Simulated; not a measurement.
## WSe: geometry relaxation (part 1 of 2)

The run: geometry relaxation of WSe (4 atoms in the cell). Method and program: DFT PBEsol, scalar-relativistic, plane waves, PAW, no spin polarisation.

The structure was built on a prototype by a generator; it need not be a known phase. Figures and captions count atoms from 1; the log counts them from 0 in places.

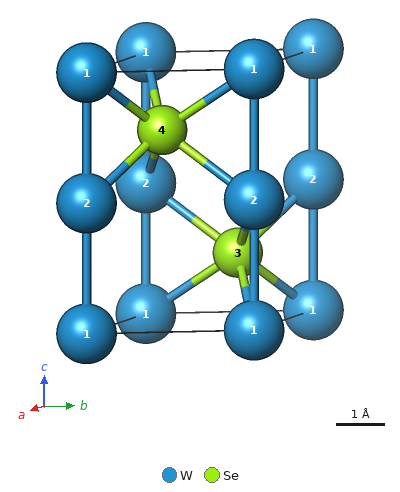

Fig. 1: The structure as given in the input (ball-and-stick view of the cell of the calculation, seen slightly off an axis; atoms are numbered from 1 in the order of the input). An atom can appear more than once, as a periodic image.

### Key numbers

| quantity | value |
| --- | --- |
| outcome | converged |
| space group (tolerance 0.01 Å) | P6₃/mmc (194) |
| electrons treated | 60 |
| free energy | −31359.8398 eV |
| Fermi energy | 19.674 eV |
| gap on the k-point mesh | none (metallic) |
| pressure | 0.09 GPa |
| final volume | 63.86 Å³ |
| largest force (length of the vector) at the end | under 0.001 eV/Å |
| final cell | a = 3.118 Å, b = 3.118 Å, c = 7.583 Å, α = 90.00°, β = 90.00°, γ = 120.00° |
| hardware | 1 thread of Arm Neoverse V2, 128 GiB of memory available, shared host |
| wall time | 49 s |
| peak memory | 0.36 GiB |

### Notes

Spin–orbit coupling is left out, which matters for W.

### The input
```yaml
crystal:
  lattice:
    - [3.5900991075, 0.0, 0.0]
    - [-1.7950495537, 3.1091170292, 0.0]
    - [0.0, 0.0, 5.5646536166]
  atoms:
    - { symbol: W, position: [0.0, 0.0, 0.0] }
    - { symbol: W, position: [0.0, 0.0, 0.5] }
    - { symbol: Se, position: [0.3333333333, 0.6666666667, 0.25] }
    - { symbol: Se, position: [0.6666666667, 0.3333333333, 0.75] }
basis:
  ecutwfc: 420
kpoints:
  mp_grid: { grid: [6, 6, 4] }
hamiltonian:
  xc: pbesol
scf:
  occupations: { method: gaussian, width: 0.1 }
output:
  forces: true
  stress: true
  eigenvalues: true
relax:
  adjacent_minimum: "off"
  f_tol: 0.05
  max_steps: 80
  cell: { stress_tol: 0.5 }
```

Launch command:
```bash
dft run input.yaml --threads 1 --pin off --max-ram 2560MiB --backend cpu --events-out ev --progress --plain --runs-dir out
```

### Log
```
Engine: dft, aarch64-unknown-linux-gnu
Pseudopotentials: kind: paw
Pseudopotential: W, paw, valence charge 14, recommended cutoff 420 eV (normal), W.paw
Pseudopotential: Se, paw, valence charge 16, recommended cutoff 420 eV (normal), Se.paw
Functional definition: PBEsol
  exchange = pbesol_x
  correlation = pbesol_c
Crystal: 4 atoms, lattice volume = 62.113 Å³
Basis set: ecut = 420 eV, 1201 PW (Γ), exchange–correlation on 48×48×80 points (8 copies of the dense FFT grid, shifted against one another)
Bands: 36, of which v1, the nominal top of the filled ones, is band 30 counted from 1 (29 counted from 0)
Symmetry: 24 space group operations
Space group: P63/mmc (ITA 194), of the structure as read, at distance tolerance 4.0e-5 Å
k-points: 21 of 144
Non-local potential: W, projectors of the file, l = 0: 3, l = 1: 2, l = 2: 2, l = 3: 1
Non-local potential: Se, projectors of the file, l = 0: 2, l = 1: 2, l = 2: 3, l = 3: 1
PAW form: soft (Blöchl's): semilocal exchange-correlation on the pseudo side does not see the compensation charge
PAW frozen core: W, regenerated for the run's functional, and the local potential with it (the file was generated under x = pbe(κ = 0.804, μ = 0.2195149727645171), c = pbe(β = 0.06672455060314922))
PAW frozen core: Se, regenerated for the run's functional, and the local potential with it (the file was generated under x = pbe(κ = 0.804, μ = 0.2195149727645171), c = pbe(β = 0.06672455060314922))
PAW one-centre angular grid: W, 590 points (default); XC on 64 Gauss nodes
PAW one-centre angular grid: Se, 590 points (default); XC on 64 Gauss nodes
Initial density: superposition of atomic densities (neutral atoms: chi_scale 0, normalization atom), corrected by the library's trained network
Initial wavefunctions: pseudopotential atomic-orbital guess
Functional: x = pbesol(κ = 0.804, μ = 0.12345679012345678), c = pbesol(β = 0.046)
SCF iter   1: F=—  HF=-31358.599857 eV  |F-HF|=—  |Δ(HF+E_count)|=         —  Δρ=8.10e-3  dr2=2.86e-2  ethr=1.77e-3  ⟨swp⟩=5.3  Hψ=2875  notcnv=0
preconditioner: auto → Kerker (q_TF=auto, 2.713 Å⁻¹)  [metal: Δε(μ)=0.049 eV  Ē_g=8.591 eV  σ=0.100 eV  W_gap=0.27  n_scr=22 (ndim 8)  ℏωp=23.1 eV  f_vac=0.000  D(μ)=5.47/eV (n_scr^D=66)]
SCF iter   2: F=—  HF=-31358.593189 eV  |F-HF|=—  |Δ(HF+E_count)|=   6.67e-3  Δρ=4.52e-3  dr2=9.88e-3  ethr=4.76e-5  ⟨swp⟩=1.5  Hψ=952  notcnv=0
SCF iter   3: F=—  HF=-31358.589994 eV  |F-HF|=—  |Δ(HF+E_count)|=   3.19e-3  Δρ=5.93e-4  dr2=1.87e-4  ethr=1.65e-5  ⟨swp⟩=2.0  Hψ=1032  notcnv=0
SCF iter   4: F=—  HF=-31358.589954 eV  |F-HF|=—  |Δ(HF+E_count)|=   4.07e-5  Δρ=1.46e-4  dr2=1.36e-5  ethr=3.12e-7  ⟨swp⟩=2.0  Hψ=1319  notcnv=0
SCF iter   5: F=—  HF=-31358.589947 eV  |F-HF|=—  |Δ(HF+E_count)|=   6.97e-6  Δρ=5.28e-5  dr2=1.55e-6  ethr=2.26e-8  ⟨swp⟩=2.0  Hψ=1321  notcnv=0
SCF iter   6: F=-31358.589946 eV  HF=-31358.589946 eV  |F-HF|=5.01e-8  |Δ(HF+E_count)|=   3.64e-7  Δρ=1.38e-5  dr2=9.43e-8  ethr=1.67e-10  ⟨swp⟩=6.5  Hψ=3707  notcnv=0
SCF 1 converged in 6 iterations: F = -31358.589946 eV  dr2 = 9.43e-8
  greatest PAW one-centre occupation: 1.000 electrons in one spin orbital (limit 2), on the Se atom at site 3 (counted from 0), in its partial waves of l = 2
relax step   1: F+E_penalty+E_count = -31358.58994622 eV  Δ(F+E_penalty+E_count) = +0.000e0 eV  max|allowed force component| = 2.429e-17 eV/Å  Δτ_max = 0.0000 Å  P = +24.538 GPa  Ω = 62.113 Å³  (6 SCF iters, dr2 threshold 1.00e-7 eV, accepted)
Crystal: 4 atoms, lattice volume = 68.742 Å³
Basis set: ecut = 420 eV, 1363 PW (Γ), exchange–correlation on 48×48×80 points (8 copies of the dense FFT grid, shifted against one another)
Initial density: handed on by an earlier stage of this run
Initial wavefunctions: those handed on with the density
iter 1 solved again at ethr=1.50e-4 eV; its pass at ethr=3.10e-3 eV (dr2=9.01e-2 eV) is discarded
SCF iter   1: F=—  HF=-31359.109285 eV  |F-HF|=—  |Δ(HF+E_count)|=         —  Δρ=8.04e-3  dr2=8.96e-2  ethr=1.50e-4  ⟨swp⟩=1.8  Hψ=3910  notcnv=0
preconditioner: auto → Kerker (q_TF=auto, 2.667 Å⁻¹)  [metal: Δε(μ)=0.064 eV  Ē_g=7.938 eV  σ=0.100 eV  W_gap=0.34  n_scr=22 (ndim 8)  ℏωp=21.9 eV  f_vac=0.002  D(μ)=4.80/eV (n_scr^D=42)]
SCF iter   2: F=—  HF=-31359.093657 eV  |F-HF|=—  |Δ(HF+E_count)|=   1.56e-2  Δρ=5.06e-3  dr2=3.62e-2  ethr=1.49e-4  ⟨swp⟩=1.2  Hψ=762  notcnv=0
SCF iter   3: F=—  HF=-31359.083319 eV  |F-HF|=—  |Δ(HF+E_count)|=   1.03e-2  Δρ=1.08e-3  dr2=1.03e-3  ethr=6.03e-5  ⟨swp⟩=2.0  Hψ=1075  notcnv=0
SCF iter   4: F=—  HF=-31359.083198 eV  |F-HF|=—  |Δ(HF+E_count)|=   1.20e-4  Δρ=4.83e-4  dr2=2.10e-4  ethr=1.72e-6  ⟨swp⟩=2.0  Hψ=1327  notcnv=0
SCF iter   5: F=—  HF=-31359.083109 eV  |F-HF|=—  |Δ(HF+E_count)|=   8.95e-5  Δρ=1.90e-4  dr2=2.95e-5  ethr=3.50e-7  ⟨swp⟩=2.0  Hψ=1348  notcnv=0
SCF iter   6: F=—  HF=-31359.083114 eV  |F-HF|=—  |Δ(HF+E_count)|=   5.73e-6  Δρ=4.11e-5  dr2=1.36e-6  ethr=4.92e-8  ⟨swp⟩=2.5  Hψ=1406  notcnv=0
SCF iter   7: F=-31359.083114 eV  HF=-31359.083114 eV  |F-HF|=1.45e-8  |Δ(HF+E_count)|=   5.52e-8  Δρ=9.89e-6  dr2=7.12e-8  ethr=6.67e-10  ⟨swp⟩=6.2  Hψ=3324  notcnv=0
SCF 2 converged in 7 iterations: F = -31359.083114 eV  dr2 = 7.12e-8
[... from here on the iterations of each SCF are left out, up to the last one ...]
relax step   2: F+E_penalty+E_count = -31359.08311426 eV  Δ(F+E_penalty+E_count) = -4.932e-1 eV  max|allowed force component| = 2.891e-18 eV/Å  Δτ_max = 0.0000 Å  P = -0.718 GPa  Ω = 68.742 Å³  energy of the carried Pulay correction = -1.852e-3 eV  (7 SCF iters, dr2 threshold 4.00e-7 eV, accepted)
Crystal: 4 atoms, lattice volume = 68.307 Å³
Basis set: ecut = 420 eV, 1305 PW (Γ), exchange–correlation on 48×48×80 points (8 copies of the dense FFT grid, shifted against one another)
preconditioner: auto → Kerker (q_TF=auto, 2.670 Å⁻¹)  [metal: Δε(μ)=0.077 eV  Ē_g=7.945 eV  σ=0.100 eV  W_gap=0.40  n_scr=22 (ndim 8)  ℏωp=22.0 eV  f_vac=0.000  D(μ)=1.75/eV (n_scr^D=10)]
SCF 3 converged in 6 iterations: F = -31359.285866 eV  dr2 = 9.31e-8
relax step   3: F+E_penalty+E_count = -31359.28586599 eV  Δ(F+E_penalty+E_count) = -2.028e-1 eV  max|allowed force component| = 9.830e-18 eV/Å  Δτ_max = 0.0000 Å  P = -2.701 GPa  Ω = 68.307 Å³  energy of the carried Pulay correction = -1.733e-3 eV  (6 SCF iters, dr2 threshold 4.00e-7 eV, accepted)
Crystal: 4 atoms, lattice volume = 66.874 Å³
Basis set: ecut = 420 eV, 1311 PW (Γ), exchange–correlation on 48×48×80 points (8 copies of the dense FFT grid, shifted against one another)
preconditioner: auto → Resta (q_TF=auto, 2.679 Å⁻¹)  ε∞=8.6  [insulator: Δε(μ)=0.114 eV  Ē_g=8.074 eV  σ=0.100 eV  W_gap=0.53  n_scr=22 (ndim 8)  ℏωp=22.2 eV  f_vac=0.000  D(μ)=2.58/eV (n_scr^D=22)  ε∞_Penn≈8.6]
SCF 4 converged in 6 iterations: F = -31359.478319 eV  dr2 = 1.36e-7
relax step   4: F+E_penalty+E_count = -31359.47831933 eV  Δ(F+E_penalty+E_count) = -1.925e-1 eV  max|allowed force component| = 1.937e-17 eV/Å  Δτ_max = 0.0000 Å  P = -1.503 GPa  Ω = 66.874 Å³  energy of the carried Pulay correction = -1.342e-3 eV  (6 SCF iters, dr2 threshold 4.00e-7 eV, accepted)
Crystal: 4 atoms, lattice volume = 65.044 Å³
Basis set: ecut = 420 eV, 1271 PW (Γ), exchange–correlation on 48×48×80 points (8 copies of the dense FFT grid, shifted against one another)
preconditioner: auto → Kerker (q_TF=auto, 2.692 Å⁻¹)  [metal: Δε(μ)=0.074 eV  Ē_g=8.211 eV  σ=0.100 eV  W_gap=0.36  n_scr=22 (ndim 8)  ℏωp=22.6 eV  f_vac=0.000  D(μ)=3.91/eV (n_scr^D=36)]
SCF 5 converged in 7 iterations: F = -31359.549382 eV  dr2 = 3.94e-8
relax step   5: F+E_penalty+E_count = -31359.54938236 eV  Δ(F+E_penalty+E_count) = -7.106e-2 eV  max|allowed force component| = 4.626e-18 eV/Å  Δτ_max = 0.0000 Å  P = +1.809 GPa  Ω = 65.044 Å³  energy of the carried Pulay correction = -8.308e-4 eV  (7 SCF iters, dr2 threshold 4.00e-7 eV, accepted)
Crystal: 4 atoms, lattice volume = 65.370 Å³
preconditioner: auto → Kerker (q_TF=auto, 2.690 Å⁻¹)  [metal: Δε(μ)=0.009 eV  Ē_g=8.140 eV  σ=0.100 eV  W_gap=0.05  n_scr=22 (ndim 8)  ℏωp=22.5 eV  f_vac=0.000  D(μ)=5.86/eV (n_scr^D=68)]
SCF 6 converged in 6 iterations: F = -31359.554914 eV  dr2 = 3.09e-8
relax step   6: F+E_penalty+E_count = -31359.55491436 eV  Δ(F+E_penalty+E_count) = -5.532e-3 eV  max|allowed force component| = 3.123e-17 eV/Å  Δτ_max = 0.0000 Å  P = +0.466 GPa  Ω = 65.370 Å³  energy of the carried Pulay correction = -9.218e-4 eV  (6 SCF iters, dr2 threshold 4.00e-7 eV, accepted)
Crystal: 4 atoms, lattice volume = 65.668 Å³
Basis set: ecut = 420 eV, 1307 PW (Γ), exchange–correlation on 48×48×80 points (8 copies of the dense FFT grid, shifted against one another)
preconditioner: auto → Kerker (q_TF=auto, 2.688 Å⁻¹)  [metal: Δε(μ)=0.065 eV  Ē_g=8.046 eV  σ=0.100 eV  W_gap=0.35  n_scr=22 (ndim 8)  ℏωp=22.4 eV  f_vac=0.000  D(μ)=4.04/eV (n_scr^D=36)]
SCF 7 converged in 7 iterations: F = -31359.605992 eV  dr2 = 1.68e-8
relax step   7: F+E_penalty+E_count = -31359.60599178 eV  Δ(F+E_penalty+E_count) = -5.108e-2 eV  max|allowed force component| = 2.660e-17 eV/Å  Δτ_max = 0.0000 Å  P = -2.466 GPa  Ω = 65.668 Å³  energy of the carried Pulay correction = -1.001e-3 eV  (7 SCF iters, dr2 threshold 4.00e-7 eV, accepted)
Crystal: 4 atoms, lattice volume = 64.677 Å³
Basis set: ecut = 420 eV, 1297 PW (Γ), exchange–correlation on 48×48×80 points (8 copies of the dense FFT grid, shifted against one another)
preconditioner: auto → Kerker (q_TF=auto, 2.694 Å⁻¹)  [metal: Δε(μ)=0.020 eV  Ē_g=8.052 eV  σ=0.100 eV  W_gap=0.11  n_scr=24 (ndim 8)  ℏωp=22.6 eV  f_vac=0.000  D(μ)=4.56/eV (n_scr^D=50)]
SCF 8 converged in 7 iterations: F = -31359.656667 eV  dr2 = 2.57e-8
relax step   8: F+E_penalty+E_count = -31359.65666727 eV  Δ(F+E_penalty+E_count) = -5.068e-2 eV  max|allowed force component| = 3.932e-17 eV/Å  Δτ_max = 0.0000 Å  P = -2.609 GPa  Ω = 64.677 Å³  energy of the carried Pulay correction = -7.194e-4 eV  (7 SCF iters, dr2 threshold 4.00e-7 eV, accepted)
Crystal: 4 atoms, lattice volume = 63.707 Å³
Basis set: ecut = 420 eV, 1259 PW (Γ), exchange–correlation on 48×48×80 points (8 copies of the dense FFT grid, shifted against one another)
preconditioner: auto → Kerker (q_TF=auto, 2.701 Å⁻¹)  [metal: Δε(μ)=0.084 eV  Ē_g=8.154 eV  σ=0.100 eV  W_gap=0.41  n_scr=24 (ndim 8)  ℏωp=22.8 eV  f_vac=0.000  D(μ)=4.18/eV (n_scr^D=36)]
SCF 9 converged in 6 iterations: F = -31359.663151 eV  dr2 = 1.81e-7
relax step   9: F+E_penalty+E_count = -31359.66315114 eV  Δ(F+E_penalty+E_count) = -6.484e-3 eV  max|allowed force component| = 2.978e-17 eV/Å  Δτ_max = 0.0000 Å  P = +1.300 GPa  Ω = 63.707 Å³  energy of the carried Pulay correction = -4.439e-4 eV  (6 SCF iters, dr2 threshold 4.00e-7 eV, accepted)
Crystal: 4 atoms, lattice volume = 64.101 Å³
Basis set: ecut = 420 eV, 1283 PW (Γ), exchange–correlation on 48×48×80 points (8 copies of the dense FFT grid, shifted against one another)
preconditioner: auto → Kerker (q_TF=auto, 2.698 Å⁻¹)  [metal: Δε(μ)=0.091 eV  Ē_g=8.123 eV  σ=0.100 eV  W_gap=0.45  n_scr=24 (ndim 8)  ℏωp=22.7 eV  f_vac=0.000  D(μ)=4.14/eV (n_scr^D=36)]
SCF 10 converged in 6 iterations: F = -31359.664528 eV  dr2 = 5.53e-9
relax step  10: F+E_penalty+E_count = -31359.66452825 eV  Δ(F+E_penalty+E_count) = -1.377e-3 eV  max|allowed force component| = 4.626e-17 eV/Å  Δτ_max = 0.0000 Å  P = -0.021 GPa  Ω = 64.101 Å³  energy of the carried Pulay correction = -5.567e-4 eV  (6 SCF iters, dr2 threshold 4.00e-7 eV, accepted)
Basis set: ecut = 420 eV, 1283 PW (Γ), exchange–correlation on 48×48×96 points (8 copies of the dense FFT grid, shifted against one another)
Initial wavefunctions: pseudopotential atomic-orbital guess (no wavefunctions were taken with the density)
preconditioner: auto → Kerker (q_TF=auto, 2.698 Å⁻¹)  [metal: Δε(μ)=0.089 eV  Ē_g=8.117 eV  σ=0.100 eV  W_gap=0.44  n_scr=24 (ndim 8)  ℏωp=22.7 eV  f_vac=0.000  D(μ)=4.18/eV (n_scr^D=36)]
SCF 11 converged in 6 iterations: F = -31359.752512 eV  dr2 = 8.23e-10
relax step  11: F+E_penalty+E_count = -31359.75251242 eV  Δ(F+E_penalty+E_count) = -8.798e-2 eV  max|allowed force component| = 2.949e-17 eV/Å  Δτ_max = 0.0000 Å  P = +1.818 GPa  Ω = 64.101 Å³  stress off target by 5.26e0 GPa  SCF on the basis re-selected at this cell (its energy is not comparable with the rows above)  (6 SCF iters)
basis re-selected at this cell: Δ(F+E_penalty+E_count) = -8.798e-2 eV, ΔP = +1.838 GPa vs the last step (what re-selecting the basis moved, of the pressure what is left beyond the Pulay correction that the steps carried, after the strain that the cell walked since its last selection, with what the two solves' SCF thresholds leave and, on support functions, any second-order correction that the steps lacked; it is no measure of the basis error at this ecutwfc). The dense FFT grid was sized anew with the basis: this SCF ran on 24×24×48 points, the steps before it on 24×24×40, so part of this shift can come from that change (see relax.cell in the input reference). This SCF's stress stands 5.26e0 GPa from its target on what of the cell is left free (relax.cell.stress_tol is 5.00e-1 GPa) and its largest allowed force component is 2.95e-17 eV/Å (relax.f_tol is 5.00e-2 eV/Å): not within both, so this SCF does not close the relaxation
Crystal: 4 atoms, lattice volume = 64.124 Å³
Basis set: ecut = 420 eV, 1285 PW (Γ), exchange–correlation on 48×48×96 points (8 copies of the dense FFT grid, shifted against one another)
preconditioner: auto → Kerker (q_TF=auto, 2.698 Å⁻¹)  [metal: Δε(μ)=0.047 eV  Ē_g=8.098 eV  σ=0.100 eV  W_gap=0.25  n_scr=24 (ndim 8)  ℏωp=22.7 eV  f_vac=0.000  D(μ)=5.64/eV (n_scr^D=56)]
SCF 12 converged in 6 iterations: F = -31359.796169 eV  dr2 = 1.64e-8
relax step  12: F+E_penalty+E_count = -31359.79616857 eV  Δ(F+E_penalty+E_count) = -4.366e-2 eV  max|allowed force component| = 5.493e-17 eV/Å  Δτ_max = 0.0000 Å  P = +0.669 GPa  Ω = 64.124 Å³  energy of the carried Pulay correction = -1.109e-5 eV  (6 SCF iters, dr2 threshold 4.00e-7 eV, accepted)
Crystal: 4 atoms, lattice volume = 63.584 Å³
Basis set: ecut = 420 eV, 1249 PW (Γ), exchange–correlation on 48×48×96 points (8 copies of the dense FFT grid, shifted against one another)
preconditioner: auto → Kerker (q_TF=auto, 2.702 Å⁻¹)  [metal: Δε(μ)=0.083 eV  Ē_g=8.007 eV  σ=0.100 eV  W_gap=0.39  n_scr=24 (ndim 8)  ℏωp=22.8 eV  f_vac=0.000  D(μ)=4.88/eV (n_scr^D=50)]
SCF 13 converged in 6 iterations: F = -31359.838419 eV  dr2 = 6.13e-8
relax step  13: F+E_penalty+E_count = -31359.83841871 eV  Δ(F+E_penalty+E_count) = -4.225e-2 eV  max|allowed force component| = 2.284e-17 eV/Å  Δτ_max = 0.0000 Å  P = +0.871 GPa  Ω = 63.584 Å³  energy of the carried Pulay correction = +1.247e-4 eV  (6 SCF iters, dr2 threshold 4.00e-7 eV, accepted)
Crystal: 4 atoms, lattice volume = 63.944 Å³
preconditioner: auto → Kerker (q_TF=auto, 2.699 Å⁻¹)  [metal: Δε(μ)=0.041 eV  Ē_g=8.019 eV  σ=0.100 eV  W_gap=0.23  n_scr=24 (ndim 8)  ℏωp=22.7 eV  f_vac=0.000  D(μ)=4.84/eV (n_scr^D=50)]
SCF 14 converged in 6 iterations: F = -31359.838449 eV  dr2 = 2.33e-9
relax step  14: F+E_penalty+E_count = -31359.83844927 eV  Δ(F+E_penalty+E_count) = -3.056e-5 eV  max|allowed force component| = 5.985e-17 eV/Å  Δτ_max = 0.0000 Å  P = +0.019 GPa  Ω = 63.944 Å³  energy of the carried Pulay correction = +3.054e-5 eV  (6 SCF iters, dr2 threshold 4.00e-7 eV, accepted)
Crystal: 4 atoms, lattice volume = 63.862 Å³
preconditioner: auto → Kerker (q_TF=auto, 2.700 Å⁻¹)  [metal: Δε(μ)=0.026 eV  Ē_g=8.013 eV  σ=0.100 eV  W_gap=0.15  n_scr=24 (ndim 8)  ℏωp=22.8 eV  f_vac=0.000  D(μ)=4.87/eV (n_scr^D=50)]
SCF 15 converged in 6 iterations: F = -31359.839831 eV  dr2 = 8.52e-10
relax step  15: F+E_penalty+E_count = -31359.83983129 eV  Δ(F+E_penalty+E_count) = -1.382e-3 eV  max|allowed force component| = 3.469e-17 eV/Å  Δτ_max = 0.0000 Å  P = +0.098 GPa  Ω = 63.862 Å³  energy of the carried Pulay correction = +5.153e-5 eV  (6 SCF iters, dr2 threshold 4.00e-7 eV, accepted)
Basis set: ecut = 420 eV, 1249 PW (Γ), exchange–correlation on 48×48×108 points (8 copies of the dense FFT grid, shifted against one another)
iter 1 solved again at ethr=1.31e-8 eV; its pass at ethr=3.10e-3 eV (dr2=7.89e-6 eV) is discarded
SCF iter   1: F=—  HF=-31359.839727 eV  |F-HF|=—  |Δ(HF+E_count)|=         —  Δρ=6.70e-4  dr2=6.86e-6  ethr=1.31e-8  ⟨swp⟩=3.8  Hψ=5191  notcnv=0
preconditioner: auto → Kerker (q_TF=auto, 2.700 Å⁻¹)  [metal: Δε(μ)=0.024 eV  Ē_g=8.012 eV  σ=0.100 eV  W_gap=0.14  n_scr=24 (ndim 8)  ℏωp=22.8 eV  f_vac=0.000  D(μ)=4.85/eV (n_scr^D=50)]
SCF iter   2: F=—  HF=-31359.839810 eV  |F-HF|=—  |Δ(HF+E_count)|=   8.26e-5  Δρ=3.41e-4  dr2=1.80e-6  ethr=1.14e-8  ⟨swp⟩=1.0  Hψ=756  notcnv=0
SCF iter   3: F=—  HF=-31359.839836 eV  |F-HF|=—  |Δ(HF+E_count)|=   2.65e-5  Δρ=2.88e-6  dr2=1.63e-9  ethr=2.99e-9  ⟨swp⟩=1.0  Hψ=756  notcnv=0
iter 4 did not close the SCF: its close was put off for the readings that it lacked (scf_convergence_deferred on its scf_iter line)
SCF iter   4: F=-31359.839836 eV  HF=-31359.839836 eV  |F-HF|=1.82e-11  |Δ(HF+E_count)|=  8.11e-10  Δρ=1.40e-6  dr2=3.00e-10  ethr=2.71e-12  ⟨swp⟩=2.0  Hψ=1357  notcnv=0
iter 5 did not close the SCF: its close was put off for the readings that it lacked (scf_convergence_deferred on its scf_iter line)
SCF iter   5: F=-31359.839836 eV  HF=-31359.839836 eV  |F-HF|=2.18e-11  |Δ(HF+E_count)|=  9.46e-11  Δρ=3.68e-7  dr2=2.32e-11  ethr=1.00e-12  ⟨swp⟩=2.8  Hψ=1299  notcnv=0
SCF iter   6: F=-31359.839836 eV  HF=-31359.839836 eV  |F-HF|=1.46e-11  |Δ(HF+E_count)|=  3.27e-11  Δρ=4.70e-8  dr2=7.52e-13  ethr=1.00e-12  ⟨swp⟩=2.0  Hψ=1983  notcnv=0
SCF 16 converged in 6 iterations: F = -31359.839836 eV  dr2 = 7.52e-13
relax step  16: F+E_penalty+E_count = -31359.83983644 eV  Δ(F+E_penalty+E_count) = -5.150e-6 eV  max|allowed force component| = 3.932e-17 eV/Å  Δτ_max = 0.0000 Å  P = +0.095 GPa  Ω = 63.862 Å³  stress off target by 1.01e-1 GPa  SCF on the basis re-selected at this cell (its energy is not comparable with the rows above)  (6 SCF iters)
```
